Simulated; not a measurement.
# Run report: AlH2F, geometry relaxation

- system: AlH2F
- method: RKS r2SCAN-D4/def2-SVP

The input holds or restrains some coordinates. It belongs to a series of runs on one base structure; here: pulled along the bonds that form and break, towards end B. Figures and captions count atoms from 1; the log counts them from 0 in places.

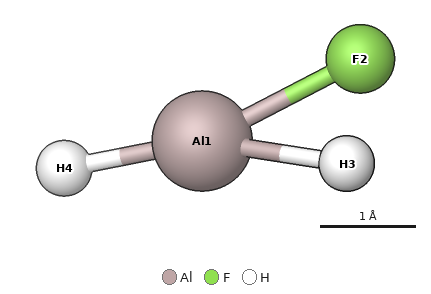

Fig. 1: The structure as given in the input (ball-and-stick view, seen at a tilt; atoms are numbered from 1 in the order of the input). Sticks mark near contacts. Bond lengths as drawn: Al–F 1.89 Å and Al–H 1.56 to 1.76 Å.

### Input
```yaml
crystal:
  periodic: [false, false, false]
  atoms:
    - { symbol: Al, position_ang: [0.0, 0.0, 0.0] }
    - { symbol: F, position_ang: [1.2241, 0.0, 1.44] }
    - { symbol: H, position_ang: [1.739, 0.0, 0.2708] }
    - { symbol: H, position_ang: [-1.351, 0.0, -0.78] }
basis:
  gaussian: { orbitals: def2-SVP }
hamiltonian:
  xc: r2scan
  dispersion: d4
relax:
  f_tol: 0.15
  max_steps: 25
  restrain:
    - { distance: [1, 2], at: 0.92, k: 30.0 }
    - { distance: [0, 1], at: 2.89, k: 30.0 }
    - { distance: [0, 2], at: 2.76, k: 30.0 }
output:
  orbitals: {}
```

Launched with:
```bash
dft run input.yaml --threads 1 --pin off --max-ram 2048MiB --backend cpu --events-out ev --progress --plain --runs-dir out
```

### Log
```
The last accepted step is kept in [file] (removed where the run ends without a failure and the disk answers)
Engine: dft, aarch64-unknown-linux-gnu
Functional definition: r2SCAN
  parameter k0 = 0.174
  parameter k1 = 0.065
  parameter a1 = 4.9479
  exchange = r2scan_x(k0 = k0, k1 = k1, a1 = a1)
  correlation = r2scan_c
457 factors; their error is unknown
mean field evaluation 1: about -9334.8259 eV, gradient 3.6e1 eV
mean field evaluation 2: about -9300.5137 eV, gradient 1.4e2 eV
mean field evaluation 4: about -9337.4726 eV, gradient 3.3e0 eV
mean field evaluation 8: about -9337.5010 eV, gradient 5.0e-2 eV
mean field evaluation 16: about -9337.4741 eV, gradient 7.9e-6 eV
mean field -9337.47409203 eV, -343.1458437150 hartree, gradient 7.9e-6 eV, S^2 0.000000; 0 other end points of the search recorded, 0 dependent functions left out
the calculation of the forces begins
reference -9337.47410313 eV, -343.1458441229 hartree; 12, 12 occupied and 30, 30 virtual orbitals, 457 factors
relax step   1: F+E_penalty+E_count = -9337.48097060 eV  Δ(F+E_penalty+E_count) = +0.000e0 eV  max|allowed force component| = 3.176e0 eV/Å  E_restraint = 31.91957585 eV  max|allowed force component, restraints' pulls added| = 4.590e1 eV/Å  Δτ_max = 0.0000 Å  (27 SCF iters, accepted)
  distance F 1 - H 2 = 1.2776 Å
  distance Al 0 - F 1 = 1.8900 Å
  distance Al 0 - H 2 = 1.7600 Å
these checks for a lower state are left out or cut short: starts, cluster_reference, orbital_swaps, neighbouring_geometries, increment
457 factors; their error is unknown
mean field -9336.47163569 eV, -343.1090041240 hartree, gradient 2.6e-5 eV, S^2 0.000000; 0 other end points of the search recorded, 0 dependent functions left out
the calculation of the forces begins
reference -9336.47164695 eV, -343.1090045377 hartree; 12, 12 occupied and 30, 30 virtual orbitals, 457 factors
relax step   2: F+E_penalty+E_count = -9336.47963813 eV  Δ(F+E_penalty+E_count) = +1.001e0 eV  max|allowed force component| = 6.254e0 eV/Å  E_restraint = 17.03140924 eV  max|allowed force component, restraints' pulls added| = 2.924e1 eV/Å  Δτ_max = 0.1931 Å  (34 SCF iters, accepted)
  distance F 1 - H 2 = 1.2539 Å
  distance Al 0 - F 1 = 2.1541 Å
  distance Al 0 - H 2 = 2.0654 Å
these checks for a lower state are left out or cut short: starts, cluster_reference, orbital_swaps, neighbouring_geometries, increment
457 factors; their error is unknown
mean field evaluation 32: about -9335.9005 eV, gradient 2.7e-4 eV
mean field -9335.90053818 eV, -343.0880166775 hartree, gradient 2.0e-5 eV, S^2 0.000000; 0 other end points of the search recorded, 0 dependent functions left out
the calculation of the forces begins
reference -9335.90054947 eV, -343.0880170922 hartree; 12, 12 occupied and 30, 30 virtual orbitals, 457 factors
relax step   3: F+E_penalty+E_count = -9335.90966938 eV  Δ(F+E_penalty+E_count) = +5.700e-1 eV  max|allowed force component| = 8.169e0 eV/Å  E_restraint = 5.80085011 eV  max|allowed force component, restraints' pulls added| = 1.393e1 eV/Å  Δτ_max = 0.1948 Å  (34 SCF iters, accepted)
  distance F 1 - H 2 = 1.1319 Å
  distance Al 0 - F 1 = 2.4661 Å
  distance Al 0 - H 2 = 2.3573 Å
these checks for a lower state are left out or cut short: starts, cluster_reference, orbital_swaps, neighbouring_geometries, increment
457 factors; their error is unknown
mean field -9336.83470461 eV, -343.1223466605 hartree, gradient 1.9e-5 eV, S^2 0.000000; 0 other end points of the search recorded, 0 dependent functions left out
the calculation of the forces begins
reference -9336.83471574 eV, -343.1223470696 hartree; 12, 12 occupied and 30, 30 virtual orbitals, 457 factors
relax step   4: F+E_penalty+E_count = -9336.84355362 eV  Δ(F+E_penalty+E_count) = -9.339e-1 eV  max|allowed force component| = 7.052e0 eV/Å  E_restraint = 0.55244428 eV  max|allowed force component, restraints' pulls added| = 7.052e0 eV/Å  Δτ_max = 0.1950 Å  (31 SCF iters, accepted)
  distance F 1 - H 2 = 0.9159 Å
  distance Al 0 - F 1 = 2.7532 Å
  distance Al 0 - H 2 = 2.6255 Å
these checks for a lower state are left out or cut short: starts, cluster_reference, orbital_swaps, neighbouring_geometries, increment
457 factors; their error is unknown
mean field -9337.84372297 eV, -343.1594274014 hartree, gradient 9.8e-6 eV, S^2 0.000000; 0 other end points of the search recorded, 0 dependent functions left out
the calculation of the forces begins
reference -9337.84373347 eV, -343.1594277871 hartree; 12, 12 occupied and 30, 30 virtual orbitals, 457 factors
relax step   5: F+E_penalty+E_count = -9337.85233364 eV  Δ(F+E_penalty+E_count) = -1.009e0 eV  max|allowed force component| = 2.447e0 eV/Å  E_restraint = 0.01239668 eV  max|allowed force component, restraints' pulls added| = 2.447e0 eV/Å  Δτ_max = 0.1947 Å  (27 SCF iters, accepted)
  distance F 1 - H 2 = 0.9326 Å
  distance Al 0 - F 1 = 2.8949 Å
  distance Al 0 - H 2 = 2.7346 Å
these checks for a lower state are left out or cut short: starts, cluster_reference, orbital_swaps, neighbouring_geometries, increment
457 factors; their error is unknown
mean field -9338.13885374 eV, -343.1702732572 hartree, gradient 8.0e-5 eV, S^2 0.000000; 0 other end points of the search recorded, 0 dependent functions left out
the calculation of the forces begins
reference -9338.13886404 eV, -343.1702736357 hartree; 12, 12 occupied and 30, 30 virtual orbitals, 457 factors
relax step   6: F+E_penalty+E_count = -9338.14740217 eV  Δ(F+E_penalty+E_count) = -2.951e-1 eV  max|allowed force component| = 3.743e-1 eV/Å  E_restraint = 0.03996142 eV  max|allowed force component, restraints' pulls added| = 1.702e0 eV/Å  Δτ_max = 0.1985 Å  (28 SCF iters, accepted)
  distance F 1 - H 2 = 0.9334 Å
  distance Al 0 - F 1 = 2.9351 Å
  distance Al 0 - H 2 = 2.7812 Å
these checks for a lower state are left out or cut short: starts, cluster_reference, orbital_swaps, neighbouring_geometries, increment
457 factors; their error is unknown
mean field evaluation 64: about -9338.2258 eV, gradient 5.5e-6 eV
mean field -9338.22577578 eV, -343.1734675833 hartree, gradient 1.8e-5 eV, S^2 0.000000; 0 other end points of the search recorded, 0 dependent functions left out
the calculation of the forces begins
reference -9338.22578581 eV, -343.1734679516 hartree; 12, 12 occupied and 30, 30 virtual orbitals, 457 factors
relax step   7: F+E_penalty+E_count = -9338.23441499 eV  Δ(F+E_penalty+E_count) = -8.701e-2 eV  max|allowed force component| = 2.169e-1 eV/Å  E_restraint = 0.01784664 eV  max|allowed force component, restraints' pulls added| = 8.759e-1 eV/Å  Δτ_max = 0.1989 Å  (31 SCF iters, accepted)
  distance F 1 - H 2 = 0.9299 Å
  distance Al 0 - F 1 = 2.9214 Å
  distance Al 0 - H 2 = 2.7702 Å
these checks for a lower state are left out or cut short: starts, cluster_reference, orbital_swaps, neighbouring_geometries, increment
457 factors; their error is unknown
mean field -9338.28182163 eV, -343.1755272300 hartree, gradient 2.6e-5 eV, S^2 0.000000; 0 other end points of the search recorded, 0 dependent functions left out
the calculation of the forces begins
reference -9338.28183152 eV, -343.1755275935 hartree; 12, 12 occupied and 30, 30 virtual orbitals, 457 factors
relax step   8: F+E_penalty+E_count = -9338.29057324 eV  Δ(F+E_penalty+E_count) = -5.616e-2 eV  max|allowed force component| = 2.048e-1 eV/Å  E_restraint = 0.00293099 eV  max|allowed force component, restraints' pulls added| = 3.670e-1 eV/Å  Δτ_max = 0.2000 Å  (27 SCF iters, accepted)
  distance F 1 - H 2 = 0.9290 Å
  distance Al 0 - F 1 = 2.9000 Å
  distance Al 0 - H 2 = 2.7638 Å
these checks for a lower state are left out or cut short: starts, cluster_reference, orbital_swaps, neighbouring_geometries, increment
457 factors; their error is unknown
mean field -9338.30295465 eV, -343.1763038544 hartree, gradient 1.9e-5 eV, S^2 0.000000; 0 other end points of the search recorded, 0 dependent functions left out
the calculation of the forces begins
reference -9338.30296437 eV, -343.1763042115 hartree; 12, 12 occupied and 30, 30 virtual orbitals, 457 factors
relax step   9: F+E_penalty+E_count = -9338.31180909 eV  Δ(F+E_penalty+E_count) = -2.124e-2 eV  max|allowed force component| = 4.425e-1 eV/Å  E_restraint = 0.00130671 eV  max|allowed force component, restraints' pulls added| = 4.325e-1 eV/Å  Δτ_max = 0.1936 Å  (27 SCF iters, accepted)
  distance F 1 - H 2 = 0.9234 Å
  distance Al 0 - F 1 = 2.8904 Å
  distance Al 0 - H 2 = 2.7687 Å
these checks for a lower state are left out or cut short: starts, cluster_reference, orbital_swaps, neighbouring_geometries, increment
457 factors; their error is unknown
mean field -9338.30993696 eV, -343.1765604493 hartree, gradient 8.9e-5 eV, S^2 0.000000; 0 other end points of the search recorded, 0 dependent functions left out
the calculation of the forces begins
reference -9338.30994666 eV, -343.1765608060 hartree; 12, 12 occupied and 30, 30 virtual orbitals, 457 factors
relax step  10: F+E_penalty+E_count = -9338.31881271 eV  Δ(F+E_penalty+E_count) = -7.004e-3 eV  max|allowed force component| = 3.244e-1 eV/Å  E_restraint = 0.00190215 eV  max|allowed force component, restraints' pulls added| = 1.445e-1 eV/Å  Δτ_max = 0.0460 Å  (24 SCF iters, accepted)
  distance F 1 - H 2 = 0.9266 Å
  distance Al 0 - F 1 = 2.8811 Å
  distance Al 0 - H 2 = 2.7579 Å
457 factors; their error is unknown
mean field evaluation 96: about -9338.3311 eV, gradient 8.5e-1 eV
```

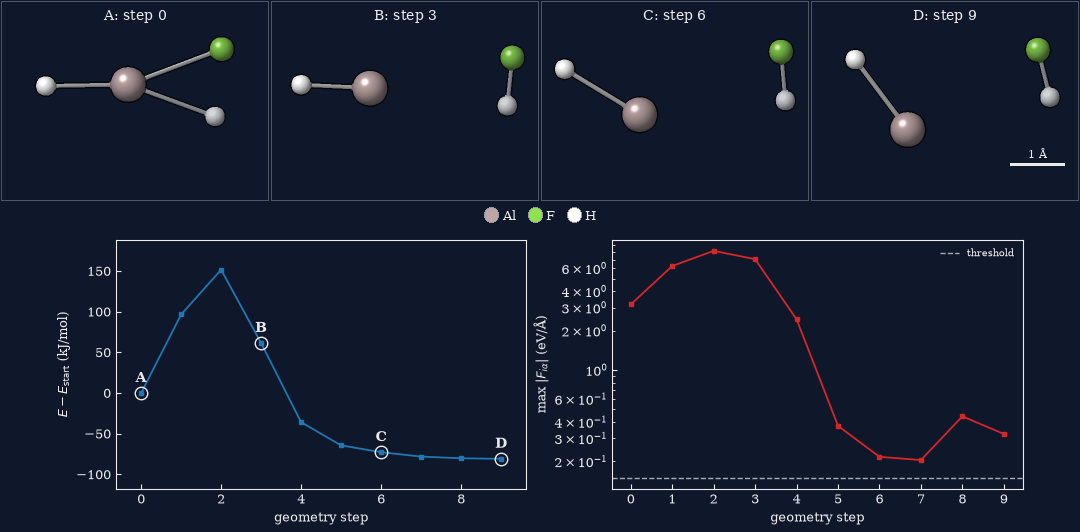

Fig. 2: Frames of the restrained relaxation (ball-and-stick view, seen at a tilt) above the curves, on which the letters mark them (the first geometry is step 0 here and step 1 in the log).

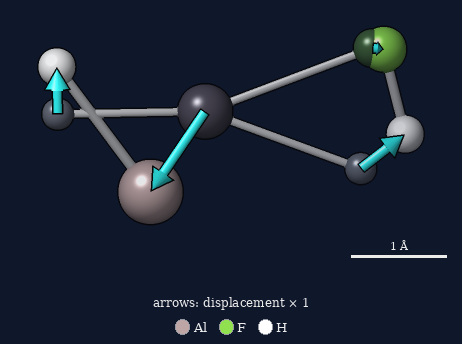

Fig. 3: Start (faint) and end (solid) with the displacements as teal arrows, at true length (ball-and-stick view, seen at a tilt). The two geometries are laid on each other by the best rigid fit. The energy falls by 80.8 kJ/mol in 9 geometry steps. Largest force component: 3.2 eV/Å at the start, 0.32 eV/Å at the end. Al1 moves most after the best rigid fit: 1.02 Å. Largest moves by element: Al 1.02 Å, H 0.59 Å, F 0.12 Å. Distances before and after: Al1–H3 1.760 → 2.758 Å, Al1–F2 1.890 → 2.881 Å, F2–H3 1.278 → 0.927 Å, Al1–H4 1.560 → 1.658 Å. New bonds form: F2–H3 (1.28 → 0.93 Å). Bonds break: Al1–F2 (1.89 → 2.88 Å), Al1–H3 (1.76 → 2.76 Å). (Atoms are counted from 1 in the order of the input.)

```
mean field -9338.30993696 eV, -343.1765604493 hartree, gradient 8.9e-5 eV, S^2 0.000000; 1 other end points of the search recorded, 0 dependent functions left out
the calculation of the forces begins
reference -9338.30994666 eV, -343.1765608060 hartree; 12, 12 occupied and 30, 30 virtual orbitals, 457 factors
Total energy: -9338.31882242 eV, -343.1768869839 hartree
Atom 0 at    -0.115792     0.000000    -1.008958 Å, force     0.051970     0.000000     0.200920 eV/Å
Atom 1 at     1.360967     0.000000     1.464904 Å, force    -0.324445     0.000000     0.005536 eV/Å
Atom 2 at     1.984004    -0.000000     0.779046 Å, force     0.229885    -0.000000    -0.188749 eV/Å
Atom 3 at    -1.617080    -0.000000    -0.304192 Å, force     0.042589    -0.000000    -0.017707 eV/Å
Dipole moment:     0.209821     0.000000    -0.124226 e Å
```

### Trajectory as extended XYZ (Å, eV, eV/Å), 10 frames, from step=1 to step=10
```
4
Properties=species:S:1:pos:R:3:forces:R:3 step=1 energy=-9337.48097
Al    0.0000    0.0000    0.0000    3.1756   0.0000  -0.3584
F     1.2241    0.0000    1.4400   -1.7731   0.0000   1.9933
H     1.7390    0.0000    0.2708   -0.1471   0.0000  -2.0267
H    -1.3510    0.0000   -0.7800   -1.2555   0.0000   0.3918
4
Properties=species:S:1:pos:R:3:forces:R:3 step=2 energy=-9336.47964
Al   -0.1675    0.0000   -0.0960    6.2540   0.0000   1.3555
F     1.3087    0.0000    1.4727   -0.0618   0.0000  -0.7486
H     1.8509    0.0000    0.3421   -1.8084   0.0000   0.7779
H    -1.3800    0.0000   -0.7880   -4.3838   0.0000  -1.3848
4
Properties=species:S:1:pos:R:3:forces:R:3 step=3 energy=-9335.90967
Al   -0.3250    0.0000   -0.2107    8.1685   0.0000   2.8448
F     1.4574    0.0000    1.4936    2.0712   0.0000  -2.6578
H     1.9330    0.0000    0.4664   -2.3111   0.0000   3.3399
H    -1.4533    0.0000   -0.8184   -7.9286   0.0000  -3.5269
4
Properties=species:S:1:pos:R:3:forces:R:3 step=4 energy=-9336.84355
Al   -0.4340    0.0000   -0.3155    6.7165   0.0000   2.4269
F     1.6469    0.0000    1.4872    0.2178   0.0000   1.5718
H     2.0091    0.0000    0.6459    0.1176   0.0000  -0.9500
H    -1.6098    0.0000   -0.8868   -7.0519   0.0000  -3.0486
4
Properties=species:S:1:pos:R:3:forces:R:3 step=5 energy=-9337.85233
Al   -0.4071    0.0000   -0.4012    2.3109   0.0000   0.2802
F     1.7242    0.0000    1.5579    0.4088   0.0000   0.3677
H     2.0950    0.0000    0.7022   -0.2728   0.0000   0.0264
H    -1.8000    0.0000   -0.9281   -2.4469   0.0000  -0.6743
4
Properties=species:S:1:pos:R:3:forces:R:3 step=6 energy=-9338.14740
Al   -0.3012    0.0000   -0.5691    0.2212   0.0000  -0.3743
F     1.6978    0.0000    1.5802    0.2200   0.0000   0.1673
H     2.1422    0.0000    0.7595   -0.2339   0.0000   0.0541
H    -1.9267    0.0000   -0.8398   -0.2072   0.0000   0.1529
4
Properties=species:S:1:pos:R:3:forces:R:3 step=7 energy=-9338.23442
Al   -0.2097    0.0000   -0.7456    0.0389   0.0000  -0.2169
F     1.5922    0.0000    1.5540   -0.0650   0.0000   0.2065
H     2.1041    0.0000    0.7777   -0.0415   0.0000  -0.1411
H    -1.8746    0.0000   -0.6552    0.0675   0.0000   0.1514
4
Properties=species:S:1:pos:R:3:forces:R:3 step=8 energy=-9338.29057
Al   -0.1533    0.0000   -0.8809    0.0209   0.0000  -0.0122
F     1.4827    0.0000    1.5136   -0.2048   0.0000   0.0930
H     2.0546    0.0000    0.7816    0.0698   0.0000  -0.1599
H    -1.7720    0.0000   -0.4835    0.1142   0.0000   0.0791
4
Properties=species:S:1:pos:R:3:forces:R:3 step=9 energy=-9338.31181
Al   -0.1153    0.0000   -0.9994   -0.1393   0.0000   0.2534
F     1.3830    0.0000    1.4724   -0.4425   0.0000   0.1585
H     2.0007    0.0000    0.7861    0.3420   0.0000  -0.3265
H    -1.6563    0.0000   -0.3282    0.2397   0.0000  -0.0853
4
Properties=species:S:1:pos:R:3:forces:R:3 step=10 energy=-9338.31881
Al   -0.1158    0.0000   -1.0090    0.0520   0.0000   0.2009
F     1.3610    0.0000    1.4649   -0.3244   0.0000   0.0055
H     1.9840    0.0000    0.7790    0.2299   0.0000  -0.1887
H    -1.6171    0.0000   -0.3042    0.0426   0.0000  -0.0177
```

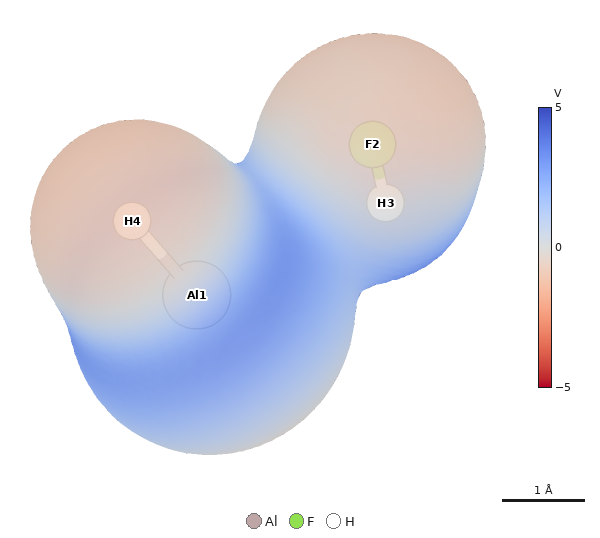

Fig. 4: The molecular electrostatic potential painted on the density surface at 0.004 e/bohr³, seen at a tilt; red is negative and blue positive.

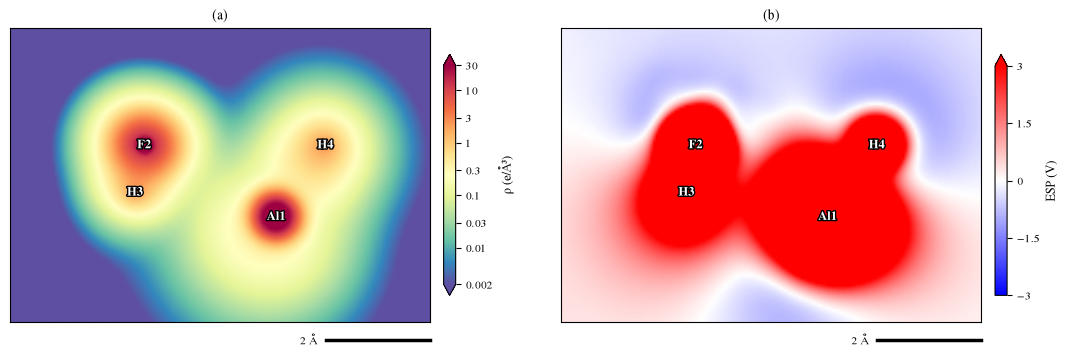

Fig. 5: (a) total electron density; (b) molecular electrostatic potential on the molecular plane. Atoms in the plane: Al, F and H. Al1···F2 (2.88 Å): ρ at the midpoint is about 0.08 e/Å³. Al–H (1.66 Å): ρ is about 0.48 e/Å³ halfway.

### Key numbers

```tsv
quantity	value
outcome	converged under the restraints of the input
total energy	−9338.3188 eV
mean-field energy	−9338.3099 eV
largest force (length of the vector) at the end, held atoms and coordinates included	0.324 eV/Å
hardware	1 thread of Arm Neoverse V1, 24 GiB of memory available, shared host
wall time	16 s
peak memory	0.1 GiB
```
